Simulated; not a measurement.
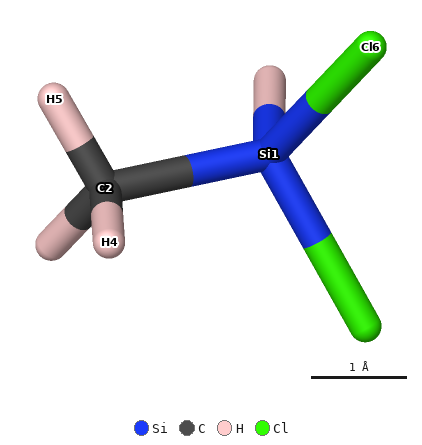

Fig. 1: The structure as given in the input (stick view, seen at a tilt; atoms are numbered from 1 in the order of the input). Bond lengths as drawn: Cl–Si 2.11 Å, C–H 1.10 Å, C–Si 1.88 Å and H–Si 1.46 Å.

## Run report: CH4Cl2Si, molecular dynamics (part 1 of 2)

- system: CH4Cl2Si
- method: RKS PBE/STO-3G

It belongs to a series of runs on one base structure; here: dynamics from the start. Figures and captions count atoms from 1; the log counts them from 0 in places.

Output
```
Engine: dft, aarch64-unknown-linux-gnu
Functional definition: PBE
  parameter kappa = 0.804
  parameter beta = 0.06672455060314922
  exchange = pbe_x(kappa = kappa, mu = beta*pi^2/3)
  correlation = pbe_c(beta = beta)
463 factors; integrals over basis functions are off by at most 1.0e-5 eV
mean field evaluation 1: about -33631.0563 eV, gradient 2.9e1 eV
mean field evaluation 2: about -33628.8380 eV, gradient 3.8e1 eV
mean field evaluation 4: about -33634.4762 eV, gradient 1.1e0 eV
mean field evaluation 8: about -33634.4374 eV, gradient 4.6e-3 eV
mean field -33634.43744148 eV, -1236.0427777340 hartree, gradient 1.9e-5 eV, S^2 0.000000; 0 other end points of the search recorded, 0 dependent functions left out
the calculation of the forces begins
reference -33634.43746386 eV, -1236.0427785565 hartree; 29, 29 occupied and 7, 7 virtual orbitals, 463 factors
md step     0: t =     0.00 fs  T =   700.0 K  F+E_penalty+E_count = -33634.43744148 eV  E_kin = 0.542892 eV  conserved = -33633.89454949 eV  (19 SCF iters)
these checks for a lower state are left out or cut short: starts, cluster_reference, orbital_swaps, neighbouring_geometries, increment
463 factors; integrals over basis functions are off by at most 1.1e-5 eV
mean field evaluation 16: about -33634.4210 eV, gradient 3.9e-5 eV
mean field -33634.42095540 eV, -1236.0421718815 hartree, gradient 1.7e-5 eV, S^2 0.000000; 0 other end points of the search recorded, 0 dependent functions left out
the calculation of the forces begins
reference -33634.42097776 eV, -1236.0421727034 hartree; 29, 29 occupied and 7, 7 virtual orbitals, 463 factors
md step     1: t =     0.50 fs  T =   679.2 K  F+E_penalty+E_count = -33634.42095540 eV  E_kin = 0.526761 eV  conserved = -33633.89419425 eV  (22 SCF iters)
[... from here on the SCF iterations and repeated set-up lines of each step are left out, up to the last step ...]
md step     2: t =     1.00 fs  T =   623.2 K  F+E_penalty+E_count = -33634.37666196 eV  E_kin = 0.483344 eV  conserved = -33633.89331824 eV  (22 SCF iters)
md step     3: t =     1.50 fs  T =   549.1 K  F+E_penalty+E_count = -33634.31809815 eV  E_kin = 0.425842 eV  conserved = -33633.89225644 eV  (22 SCF iters)
md step     4: t =     2.00 fs  T =   477.4 K  F+E_penalty+E_count = -33634.26169738 eV  E_kin = 0.370274 eV  conserved = -33633.89142364 eV  (22 SCF iters)
md step     5: t =     2.50 fs  T =   424.6 K  F+E_penalty+E_count = -33634.22040919 eV  E_kin = 0.329291 eV  conserved = -33633.89111820 eV  (22 SCF iters)
md step     6: t =     3.00 fs  T =   396.8 K  F+E_penalty+E_count = -33634.19911546 eV  E_kin = 0.307748 eV  conserved = -33633.89136737 eV  (22 SCF iters)
md step     7: t =     3.50 fs  T =   389.6 K  F+E_penalty+E_count = -33634.19411125 eV  E_kin = 0.302161 eV  conserved = -33633.89194988 eV  (22 SCF iters)
md step     8: t =     4.00 fs  T =   391.7 K  F+E_penalty+E_count = -33634.19636544 eV  E_kin = 0.303800 eV  conserved = -33633.89256561 eV  (22 SCF iters)
md step     9: t =     4.50 fs  T =   390.9 K  F+E_penalty+E_count = -33634.19613793 eV  E_kin = 0.303151 eV  conserved = -33633.89298681 eV  (22 SCF iters)
md step    10: t =     5.00 fs  T =   378.5 K  F+E_penalty+E_count = -33634.18667241 eV  E_kin = 0.293579 eV  conserved = -33633.89309388 eV  (22 SCF iters)
md step    11: t =     5.50 fs  T =   352.5 K  F+E_penalty+E_count = -33634.16623808 eV  E_kin = 0.273388 eV  conserved = -33633.89285031 eV  (22 SCF iters)
md step    12: t =     6.00 fs  T =   317.8 K  F+E_penalty+E_count = -33634.13874402 eV  E_kin = 0.246443 eV  conserved = -33633.89230087 eV  (22 SCF iters)
md step    13: t =     6.50 fs  T =   285.3 K  F+E_penalty+E_count = -33634.11289871 eV  E_kin = 0.221283 eV  conserved = -33633.89161535 eV  (22 SCF iters)
md step    14: t =     7.00 fs  T =   268.6 K  F+E_penalty+E_count = -33634.09939224 eV  E_kin = 0.208299 eV  conserved = -33633.89109285 eV  (22 SCF iters)
md step    15: t =     7.50 fs  T =   277.5 K  F+E_penalty+E_count = -33634.10622417 eV  E_kin = 0.215185 eV  conserved = -33633.89103888 eV  (17 SCF iters)
md step    16: t =     8.00 fs  T =   312.7 K  F+E_penalty+E_count = -33634.13410812 eV  E_kin = 0.242550 eV  conserved = -33633.89155849 eV  (22 SCF iters)
md step    17: t =     8.50 fs  T =   364.2 K  F+E_penalty+E_count = -33634.17494696 eV  E_kin = 0.282490 eV  conserved = -33633.89245656 eV  (21 SCF iters)
md step    18: t =     9.00 fs  T =   414.4 K  F+E_penalty+E_count = -33634.21478507 eV  E_kin = 0.321430 eV  conserved = -33633.89335499 eV  (22 SCF iters)
md step    19: t =     9.50 fs  T =   445.7 K  F+E_penalty+E_count = -33634.23955931 eV  E_kin = 0.345650 eV  conserved = -33633.89390957 eV  (22 SCF iters)
md step    20: t =    10.00 fs  T =   446.8 K  F+E_penalty+E_count = -33634.24048023 eV  E_kin = 0.346538 eV  conserved = -33633.89394245 eV  (22 SCF iters)
md step    21: t =    10.50 fs  T =   417.1 K  F+E_penalty+E_count = -33634.21692826 eV  E_kin = 0.323468 eV  conserved = -33633.89345996 eV  (22 SCF iters)
md step    22: t =    11.00 fs  T =   365.9 K  F+E_penalty+E_count = -33634.17641967 eV  E_kin = 0.283791 eV  conserved = -33633.89262908 eV  (22 SCF iters)
md step    23: t =    11.50 fs  T =   309.7 K  F+E_penalty+E_count = -33634.13195082 eV  E_kin = 0.240205 eV  conserved = -33633.89174609 eV  (22 SCF iters)
md step    24: t =    12.00 fs  T =   265.8 K  F+E_penalty+E_count = -33634.09731632 eV  E_kin = 0.206166 eV  conserved = -33633.89115049 eV  (22 SCF iters)
md step    25: t =    12.50 fs  T =   246.0 K  F+E_penalty+E_count = -33634.08183844 eV  E_kin = 0.190771 eV  conserved = -33633.89106781 eV  (17 SCF iters)
md step    26: t =    13.00 fs  T =   252.0 K  F+E_penalty+E_count = -33634.08690717 eV  E_kin = 0.195428 eV  conserved = -33633.89147894 eV  (22 SCF iters)
md step    27: t =    13.50 fs  T =   276.0 K  F+E_penalty+E_count = -33634.10622237 eV  E_kin = 0.214075 eV  conserved = -33633.89214713 eV  (23 SCF iters)
md step    28: t =    14.00 fs  T =   305.1 K  F+E_penalty+E_count = -33634.12936828 eV  E_kin = 0.236594 eV  conserved = -33633.89277470 eV  (23 SCF iters)
md step    29: t =    14.50 fs  T =   326.6 K  F+E_penalty+E_count = -33634.14644046 eV  E_kin = 0.253297 eV  conserved = -33633.89314300 eV  (24 SCF iters)
md step    30: t =    15.00 fs  T =   333.2 K  F+E_penalty+E_count = -33634.15158862 eV  E_kin = 0.258437 eV  conserved = -33633.89315128 eV  (23 SCF iters)
md step    31: t =    15.50 fs  T =   324.9 K  F+E_penalty+E_count = -33634.14473784 eV  E_kin = 0.251941 eV  conserved = -33633.89279712 eV  (23 SCF iters)
md step    32: t =    16.00 fs  T =   308.7 K  F+E_penalty+E_count = -33634.13162044 eV  E_kin = 0.239442 eV  conserved = -33633.89217832 eV  (23 SCF iters)
md step    33: t =    16.50 fs  T =   297.3 K  F+E_penalty+E_count = -33634.12209453 eV  E_kin = 0.230580 eV  conserved = -33633.89151436 eV  (22 SCF iters)
md step    34: t =    17.00 fs  T =   303.6 K  F+E_penalty+E_count = -33634.12658749 eV  E_kin = 0.235481 eV  conserved = -33633.89110610 eV  (22 SCF iters)
md step    35: t =    17.50 fs  T =   335.5 K  F+E_penalty+E_count = -33634.15142566 eV  E_kin = 0.260236 eV  conserved = -33633.89118988 eV  (22 SCF iters)
md step    36: t =    18.00 fs  T =   391.3 K  F+E_penalty+E_count = -33634.19527159 eV  E_kin = 0.303497 eV  conserved = -33633.89177432 eV  (21 SCF iters)
md step    37: t =    18.50 fs  T =   459.5 K  F+E_penalty+E_count = -33634.24900968 eV  E_kin = 0.356388 eV  conserved = -33633.89262148 eV  (22 SCF iters)
md step    38: t =    19.00 fs  T =   523.4 K  F+E_penalty+E_count = -33634.29933661 eV  E_kin = 0.405941 eV  conserved = -33633.89339554 eV  (22 SCF iters)
md step    39: t =    19.50 fs  T =   567.4 K  F+E_penalty+E_count = -33634.33391444 eV  E_kin = 0.440081 eV  conserved = -33633.89383341 eV  (22 SCF iters)
md step    40: t =    20.00 fs  T =   582.4 K  F+E_penalty+E_count = -33634.34552645 eV  E_kin = 0.451707 eV  conserved = -33633.89381987 eV  (22 SCF iters)
md step    41: t =    20.50 fs  T =   568.1 K  F+E_penalty+E_count = -33634.33398172 eV  E_kin = 0.440598 eV  conserved = -33633.89338358 eV  (22 SCF iters)
md step    42: t =    21.00 fs  T =   532.5 K  F+E_penalty+E_count = -33634.30570269 eV  E_kin = 0.413021 eV  conserved = -33633.89268191 eV  (22 SCF iters)
md step    43: t =    21.50 fs  T =   489.0 K  F+E_penalty+E_count = -33634.27123628 eV  E_kin = 0.379256 eV  conserved = -33633.89198036 eV  (22 SCF iters)
md step    44: t =    22.00 fs  T =   450.8 K  F+E_penalty+E_count = -33634.24116018 eV  E_kin = 0.349595 eV  conserved = -33633.89156502 eV  (22 SCF iters)
md step    45: t =    22.50 fs  T =   425.7 K  F+E_penalty+E_count = -33634.22177040 eV  E_kin = 0.330177 eV  conserved = -33633.89159355 eV  (22 SCF iters)
md step    46: t =    23.00 fs  T =   413.5 K  F+E_penalty+E_count = -33634.21271433 eV  E_kin = 0.320715 eV  conserved = -33633.89199888 eV  (22 SCF iters)
md step    47: t =    23.50 fs  T =   406.7 K  F+E_penalty+E_count = -33634.20794886 eV  E_kin = 0.315408 eV  conserved = -33633.89254083 eV  (22 SCF iters)
md step    48: t =    24.00 fs  T =   395.0 K  F+E_penalty+E_count = -33634.19931416 eV  E_kin = 0.306362 eV  conserved = -33633.89295265 eV  (22 SCF iters)
md step    49: t =    24.50 fs  T =   370.8 K  F+E_penalty+E_count = -33634.18061965 eV  E_kin = 0.287565 eV  conserved = -33633.89305472 eV  (23 SCF iters)
md step    50: t =    25.00 fs  T =   332.3 K  F+E_penalty+E_count = -33634.15050233 eV  E_kin = 0.257716 eV  conserved = -33633.89278616 eV  (23 SCF iters)
md step    51: t =    25.50 fs  T =   285.2 K  F+E_penalty+E_count = -33634.11341156 eV  E_kin = 0.221204 eV  conserved = -33633.89220738 eV  (23 SCF iters)
md step    52: t =    26.00 fs  T =   241.2 K  F+E_penalty+E_count = -33634.07858273 eV  E_kin = 0.187072 eV  conserved = -33633.89151084 eV  (24 SCF iters)
md step    53: t =    26.50 fs  T =   214.0 K  F+E_penalty+E_count = -33634.05693333 eV  E_kin = 0.165942 eV  conserved = -33633.89099141 eV  (18 SCF iters)
md step    54: t =    27.00 fs  T =   213.5 K  F+E_penalty+E_count = -33634.05648258 eV  E_kin = 0.165562 eV  conserved = -33633.89092069 eV  (18 SCF iters)
md step    55: t =    27.50 fs  T =   241.0 K  F+E_penalty+E_count = -33634.07824954 eV  E_kin = 0.186873 eV  conserved = -33633.89137607 eV  (18 SCF iters)
md step    56: t =    28.00 fs  T =   287.5 K  F+E_penalty+E_count = -33634.11513131 eV  E_kin = 0.222957 eV  conserved = -33633.89217431 eV  (22 SCF iters)
md step    57: t =    28.50 fs  T =   337.5 K  F+E_penalty+E_count = -33634.15469638 eV  E_kin = 0.261714 eV  conserved = -33633.89298206 eV  (22 SCF iters)
md step    58: t =    29.00 fs  T =   374.9 K  F+E_penalty+E_count = -33634.18428784 eV  E_kin = 0.290790 eV  conserved = -33633.89349815 eV  (22 SCF iters)
md step    59: t =    29.50 fs  T =   389.6 K  F+E_penalty+E_count = -33634.19574823 eV  E_kin = 0.302184 eV  conserved = -33633.89356456 eV  (22 SCF iters)
md step    60: t =    30.00 fs  T =   380.1 K  F+E_penalty+E_count = -33634.18798872 eV  E_kin = 0.294807 eV  conserved = -33633.89318181 eV  (22 SCF iters)
md step    61: t =    30.50 fs  T =   353.9 K  F+E_penalty+E_count = -33634.16696540 eV  E_kin = 0.274459 eV  conserved = -33633.89250599 eV  (22 SCF iters)
md step    62: t =    31.00 fs  T =   324.1 K  F+E_penalty+E_count = -33634.14318777 eV  E_kin = 0.251373 eV  conserved = -33633.89181495 eV  (23 SCF iters)
md step    63: t =    31.50 fs  T =   304.2 K  F+E_penalty+E_count = -33634.12735133 eV  E_kin = 0.235937 eV  conserved = -33633.89141439 eV  (23 SCF iters)
md step    64: t =    32.00 fs  T =   301.9 K  F+E_penalty+E_count = -33634.12564689 eV  E_kin = 0.234168 eV  conserved = -33633.89147899 eV  (23 SCF iters)
md step    65: t =    32.50 fs  T =   316.1 K  F+E_penalty+E_count = -33634.13713107 eV  E_kin = 0.245191 eV  conserved = -33633.89194000 eV  (23 SCF iters)
md step    66: t =    33.00 fs  T =   338.0 K  F+E_penalty+E_count = -33634.15471978 eV  E_kin = 0.262175 eV  conserved = -33633.89254527 eV  (23 SCF iters)
md step    67: t =    33.50 fs  T =   355.8 K  F+E_penalty+E_count = -33634.16899063 eV  E_kin = 0.275969 eV  conserved = -33633.89302174 eV  (23 SCF iters)
md step    68: t =    34.00 fs  T =   360.0 K  F+E_penalty+E_count = -33634.17240806 eV  E_kin = 0.279207 eV  conserved = -33633.89320130 eV  (23 SCF iters)
md step    69: t =    34.50 fs  T =   346.9 K  F+E_penalty+E_count = -33634.16206597 eV  E_kin = 0.269029 eV  conserved = -33633.89303731 eV  (23 SCF iters)
md step    70: t =    35.00 fs  T =   319.7 K  F+E_penalty+E_count = -33634.14053236 eV  E_kin = 0.247958 eV  conserved = -33633.89257472 eV  (23 SCF iters)
md step    71: t =    35.50 fs  T =   287.8 K  F+E_penalty+E_count = -33634.11513567 eV  E_kin = 0.223196 eV  conserved = -33633.89193992 eV  (23 SCF iters)
md step    72: t =    36.00 fs  T =   263.7 K  F+E_penalty+E_count = -33634.09587051 eV  E_kin = 0.204526 eV  conserved = -33633.89134468 eV  (23 SCF iters)
md step    73: t =    36.50 fs  T =   259.1 K  F+E_penalty+E_count = -33634.09201048 eV  E_kin = 0.200972 eV  conserved = -33633.89103814 eV  (23 SCF iters)
md step    74: t =    37.00 fs  T =   279.9 K  F+E_penalty+E_count = -33634.10825741 eV  E_kin = 0.217070 eV  conserved = -33633.89118761 eV  (23 SCF iters)
md step    75: t =    37.50 fs  T =   322.9 K  F+E_penalty+E_count = -33634.14222831 eV  E_kin = 0.250463 eV  conserved = -33633.89176539 eV  (23 SCF iters)
md step    76: t =    38.00 fs  T =   377.0 K  F+E_penalty+E_count = -33634.18490712 eV  E_kin = 0.292355 eV  conserved = -33633.89255188 eV  (21 SCF iters)
md step    77: t =    38.50 fs  T =   426.5 K  F+E_penalty+E_count = -33634.22400836 eV  E_kin = 0.330756 eV  conserved = -33633.89325253 eV  (22 SCF iters)
md step    78: t =    39.00 fs  T =   457.6 K  F+E_penalty+E_count = -33634.24853134 eV  E_kin = 0.354902 eV  conserved = -33633.89362898 eV  (22 SCF iters)
md step    79: t =    39.50 fs  T =   462.9 K  F+E_penalty+E_count = -33634.25254135 eV  E_kin = 0.358980 eV  conserved = -33633.89356113 eV  (22 SCF iters)
md step    80: t =    40.00 fs  T =   443.6 K  F+E_penalty+E_count = -33634.23708130 eV  E_kin = 0.344010 eV  conserved = -33633.89307154 eV  (22 SCF iters)
md step    81: t =    40.50 fs  T =   409.3 K  F+E_penalty+E_count = -33634.20976521 eV  E_kin = 0.317424 eV  conserved = -33633.89234132 eV  (22 SCF iters)
md step    82: t =    41.00 fs  T =   374.2 K  F+E_penalty+E_count = -33634.18187311 eV  E_kin = 0.290190 eV  conserved = -33633.89168350 eV  (22 SCF iters)
md step    83: t =    41.50 fs  T =   350.8 K  F+E_penalty+E_count = -33634.16350641 eV  E_kin = 0.272094 eV  conserved = -33633.89141264 eV  (22 SCF iters)
md step    84: t =    42.00 fs  T =   344.5 K  F+E_penalty+E_count = -33634.15884532 eV  E_kin = 0.267193 eV  conserved = -33633.89165207 eV  (22 SCF iters)
md step    85: t =    42.50 fs  T =   350.8 K  F+E_penalty+E_count = -33634.16429794 eV  E_kin = 0.272050 eV  conserved = -33633.89224833 eV  (22 SCF iters)
md step    86: t =    43.00 fs  T =   358.3 K  F+E_penalty+E_count = -33634.17076330 eV  E_kin = 0.277881 eV  conserved = -33633.89288196 eV  (23 SCF iters)
md step    87: t =    43.50 fs  T =   354.8 K  F+E_penalty+E_count = -33634.16844367 eV  E_kin = 0.275182 eV  conserved = -33633.89326195 eV  (23 SCF iters)
md step    88: t =    44.00 fs  T =   332.8 K  F+E_penalty+E_count = -33634.15137354 eV  E_kin = 0.258133 eV  conserved = -33633.89324047 eV  (23 SCF iters)
md step    89: t =    44.50 fs  T =   292.7 K  F+E_penalty+E_count = -33634.11983946 eV  E_kin = 0.227018 eV  conserved = -33633.89282157 eV  (24 SCF iters)
md step    90: t =    45.00 fs  T =   242.7 K  F+E_penalty+E_count = -33634.08038705 eV  E_kin = 0.188251 eV  conserved = -33633.89213593 eV  (24 SCF iters)
md step    91: t =    45.50 fs  T =   196.4 K  F+E_penalty+E_count = -33634.04373615 eV  E_kin = 0.152318 eV  conserved = -33633.89141815 eV  (23 SCF iters)
md step    92: t =    46.00 fs  T =   167.7 K  F+E_penalty+E_count = -33634.02104544 eV  E_kin = 0.130094 eV  conserved = -33633.89095179 eV  (18 SCF iters)
md step    93: t =    46.50 fs  T =   165.8 K  F+E_penalty+E_count = -33634.01952747 eV  E_kin = 0.128585 eV  conserved = -33633.89094260 eV  (18 SCF iters)
md step    94: t =    47.00 fs  T =   190.7 K  F+E_penalty+E_count = -33634.03931419 eV  E_kin = 0.147915 eV  conserved = -33633.89139877 eV  (18 SCF iters)
md step    95: t =    47.50 fs  T =   233.7 K  F+E_penalty+E_count = -33634.07334070 eV  E_kin = 0.181219 eV  conserved = -33633.89212172 eV  (24 SCF iters)
md step    96: t =    48.00 fs  T =   280.5 K  F+E_penalty+E_count = -33634.11036224 eV  E_kin = 0.217536 eV  conserved = -33633.89282582 eV  (21 SCF iters)
md step    97: t =    48.50 fs  T =   317.3 K  F+E_penalty+E_count = -33634.13936130 eV  E_kin = 0.246084 eV  conserved = -33633.89327708 eV  (24 SCF iters)
md step    98: t =    49.00 fs  T =   335.1 K  F+E_penalty+E_count = -33634.15325777 eV  E_kin = 0.259900 eV  conserved = -33633.89335746 eV  (22 SCF iters)
md step    99: t =    49.50 fs  T =   332.4 K  F+E_penalty+E_count = -33634.15085107 eV  E_kin = 0.257788 eV  conserved = -33633.89306269 eV  (22 SCF iters)
md step   100: t =    50.00 fs  T =   315.1 K  F+E_penalty+E_count = -33634.13688985 eV  E_kin = 0.244392 eV  conserved = -33633.89249771 eV  (24 SCF iters)
md step   101: t =    50.50 fs  T =   294.6 K  F+E_penalty+E_count = -33634.12032918 eV  E_kin = 0.228451 eV  conserved = -33633.89187862 eV  (23 SCF iters)
md step   102: t =    51.00 fs  T =   282.9 K  F+E_penalty+E_count = -33634.11086655 eV  E_kin = 0.219382 eV  conserved = -33633.89148407 eV  (18 SCF iters)
md step   103: t =    51.50 fs  T =   287.7 K  F+E_penalty+E_count = -33634.11464356 eV  E_kin = 0.223127 eV  conserved = -33633.89151623 eV  (19 SCF iters)
md step   104: t =    52.00 fs  T =   308.5 K  F+E_penalty+E_count = -33634.13120371 eV  E_kin = 0.239243 eV  conserved = -33633.89196075 eV  (18 SCF iters)
md step   105: t =    52.50 fs  T =   336.7 K  F+E_penalty+E_count = -33634.15371607 eV  E_kin = 0.261129 eV  conserved = -33633.89258689 eV  (23 SCF iters)
md step   106: t =    53.00 fs  T =   360.2 K  F+E_penalty+E_count = -33634.17245124 eV  E_kin = 0.279356 eV  conserved = -33633.89309535 eV  (24 SCF iters)
md step   107: t =    53.50 fs  T =   368.9 K  F+E_penalty+E_count = -33634.17936252 eV  E_kin = 0.286081 eV  conserved = -33633.89328175 eV  (22 SCF iters)
md step   108: t =    54.00 fs  T =   358.8 K  F+E_penalty+E_count = -33634.17138464 eV  E_kin = 0.278298 eV  conserved = -33633.89308648 eV  (22 SCF iters)
md step   109: t =    54.50 fs  T =   333.8 K  F+E_penalty+E_count = -33634.15147480 eV  E_kin = 0.258896 eV  conserved = -33633.89257862 eV  (22 SCF iters)
md step   110: t =    55.00 fs  T =   303.8 K  F+E_penalty+E_count = -33634.12756492 eV  E_kin = 0.235643 eV  conserved = -33633.89192237 eV  (22 SCF iters)
md step   111: t =    55.50 fs  T =   281.8 K  F+E_penalty+E_count = -33634.10992797 eV  E_kin = 0.218582 eV  conserved = -33633.89134628 eV  (22 SCF iters)
md step   112: t =    56.00 fs  T =   279.1 K  F+E_penalty+E_count = -33634.10754896 eV  E_kin = 0.216471 eV  conserved = -33633.89107794 eV  (22 SCF iters)
md step   113: t =    56.50 fs  T =   300.9 K  F+E_penalty+E_count = -33634.12459554 eV  E_kin = 0.233359 eV  conserved = -33633.89123694 eV  (22 SCF iters)
md step   114: t =    57.00 fs  T =   344.0 K  F+E_penalty+E_count = -33634.15856348 eV  E_kin = 0.266795 eV  conserved = -33633.89176863 eV  (22 SCF iters)
md step   115: t =    57.50 fs  T =   398.0 K  F+E_penalty+E_count = -33634.20111650 eV  E_kin = 0.308645 eV  conserved = -33633.89247166 eV  (22 SCF iters)
md step   116: t =    58.00 fs  T =   448.8 K  F+E_penalty+E_count = -33634.24119571 eV  E_kin = 0.348094 eV  conserved = -33633.89310221 eV  (21 SCF iters)
md step   117: t =    58.50 fs  T =   484.0 K  F+E_penalty+E_count = -33634.26884109 eV  E_kin = 0.375374 eV  conserved = -33633.89346728 eV  (22 SCF iters)
md step   118: t =    59.00 fs  T =   496.2 K  F+E_penalty+E_count = -33634.27827811 eV  E_kin = 0.384817 eV  conserved = -33633.89346149 eV  (22 SCF iters)
md step   119: t =    59.50 fs  T =   485.5 K  F+E_penalty+E_count = -33634.26961026 eV  E_kin = 0.376533 eV  conserved = -33633.89307690 eV  (22 SCF iters)
md step   120: t =    60.00 fs  T =   459.6 K  F+E_penalty+E_count = -33634.24886727 eV  E_kin = 0.356436 eV  conserved = -33633.89243110 eV  (22 SCF iters)
md step   121: t =    60.50 fs  T =   431.0 K  F+E_penalty+E_count = -33634.22603564 eV  E_kin = 0.334253 eV  conserved = -33633.89178267 eV  (22 SCF iters)
md step   122: t =    61.00 fs  T =   412.0 K  F+E_penalty+E_count = -33634.21100702 eV  E_kin = 0.319556 eV  conserved = -33633.89145123 eV  (23 SCF iters)
md step   123: t =    61.50 fs  T =   408.9 K  F+E_penalty+E_count = -33634.20877717 eV  E_kin = 0.317149 eV  conserved = -33633.89162791 eV  (22 SCF iters)
md step   124: t =    62.00 fs  T =   418.3 K  F+E_penalty+E_count = -33634.21664949 eV  E_kin = 0.324422 eV  conserved = -33633.89222794 eV  (22 SCF iters)
md step   125: t =    62.50 fs  T =   428.8 K  F+E_penalty+E_count = -33634.22552827 eV  E_kin = 0.332591 eV  conserved = -33633.89293694 eV  (23 SCF iters)
md step   126: t =    63.00 fs  T =   427.1 K  F+E_penalty+E_count = -33634.22462812 eV  E_kin = 0.331219 eV  conserved = -33633.89340961 eV  (23 SCF iters)
```

The PBE/STO-3G dynamics run behind this (8 atoms in its input) needed 4.5 min of wall time on one thread of Arm Neoverse V1, with a peak memory of 0.082 GiB. Launch command: `dft run input.yaml --threads 1 --pin off --max-ram 2048MiB --backend cpu --events-out ev --progress --plain --runs-dir out`. The host was shared, and the program was a development build.
